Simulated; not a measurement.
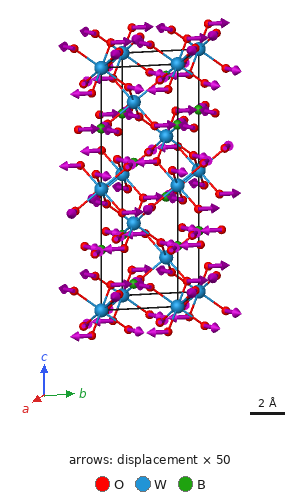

This is a relaxation of crystalline BWO3 (a generated structure, set up in R-3c). The starting structure is drawn; purple arrows show the displacements, magnified 50 times.

Style: ball-and-stick. Shown: the conventional cell (3 times the calculation's cell), slightly off an axis. Lengths and directions refer to the drawn axes.

The start is a swapped structure.

All numbers below come from DFT, PAW plane waves, PBE. Settings: plane-wave cutoff 420 eV; k-point mesh 5 × 5 × 5; occupations fermi dirac; smearing width 0.1 eV; no spin polarisation; atoms relaxed in a fixed cell; force threshold 0.03 eV/Å; at most 80 steps.

Question: What did the optimiser do to the structure, and how much energy did it gain?

Answer: The energy falls by 9.3 meV per atom in 3 geometry steps. Largest force component: 1.1 eV/Å at the start, under 0.0001 eV/Å at the end. The largest moves, 0.027 Å, are those of O atoms. B and W stay in place. The cell stays as it was. Some distances before and after: B–O 1.408 → 1.381 Å, O–W 2.052 → 2.065 Å. The space group stays R-3c (No. 167). The run took 49 s on 2 threads of Intel(R) Xeon(R) Platinum 8488C (Sapphire Rapids) (shared host), peak memory 0.49 GiB.
